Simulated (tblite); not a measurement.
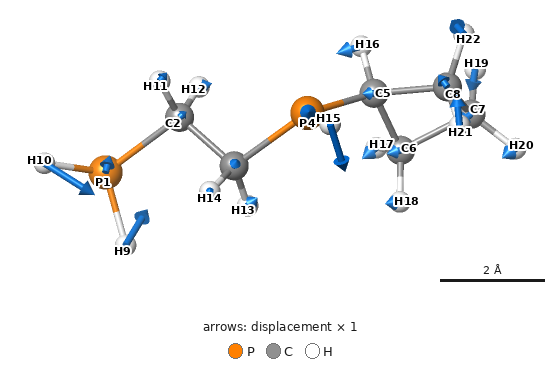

This is a relaxation of C6H14P2. The starting structure is drawn; blue arrows show the displacements, at their true length. The two geometries are superimposed by the best rigid fit.

A ball-and-stick model, seen from a free direction.

Method: GFN2-xTB geometry optimisation, gas phase in tblite 0.8.0. 

Which element moves most?

Hydrogen: up to 1.17 Å, against 0.42 Å for phosphorus.

What happened in the run?

The atom that moves furthest after the best rigid fit is an H atom (1.17 Å). Largest moves by element: H 1.17 Å, P 0.42 Å, C 0.33 Å. Some distances before and after: H–P 1.463 → 1.396 Å, H–P 1.442 → 1.395 Å, C–H 1.136 → 1.094 Å, C–P 1.817 → 1.856 Å. Bond angles that change, for instance: C–P–H 116.3° → 94.0°, C–P–H 116.6° → 94.7°, C–P–C 117.0° → 98.9°. Over 141 geometry steps the energy falls by 274.9 kJ/mol.
